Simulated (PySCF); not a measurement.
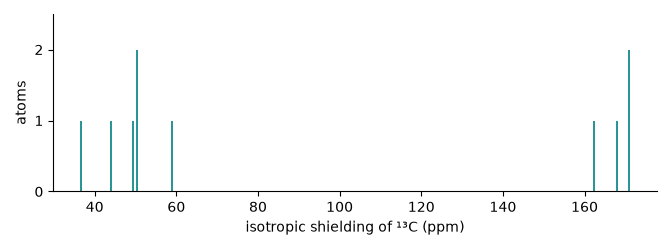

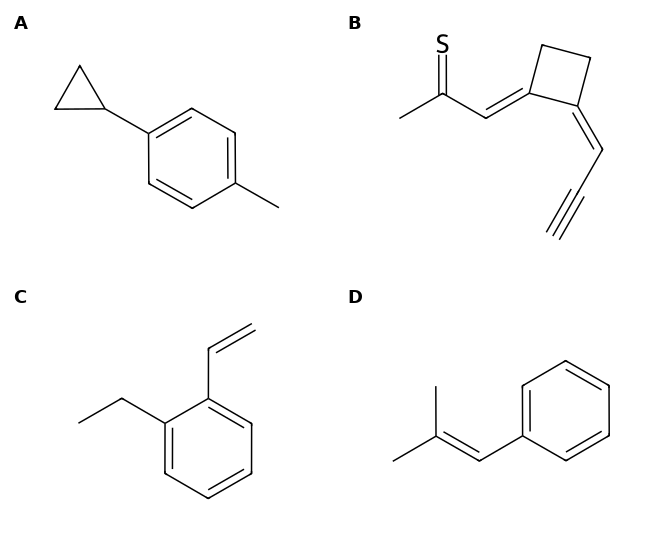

The sticks are computed shieldings of one of the molecules, for one fixed geometry (PBE0-D3(BJ)/def2-SVP) with near-equal lines merged to their mean. Low shielding means a high chemical shift. Method: GIAO PBE0/pcSseg-1 NMR shielding, non-relativistic, IEF-PCM chloroform (PySCF 2.14.0).

### Match the spectrum to a structure.

A, `Cc1ccc(C2CC2)cc1`. Its 10 C atoms give lines at 36.5, 44.0, 49.5, 50.5 (2 atoms), 59.0, 162.2, 168.0, 170.9 (2 atoms) ppm.

Run times: 4 timed runs behind this (PBE0/pcSseg-1 NMR shielding; inputs of 21 to 22 atoms) needed 71 s to 2.3 min of wall time each, on one thread (processor not recorded).
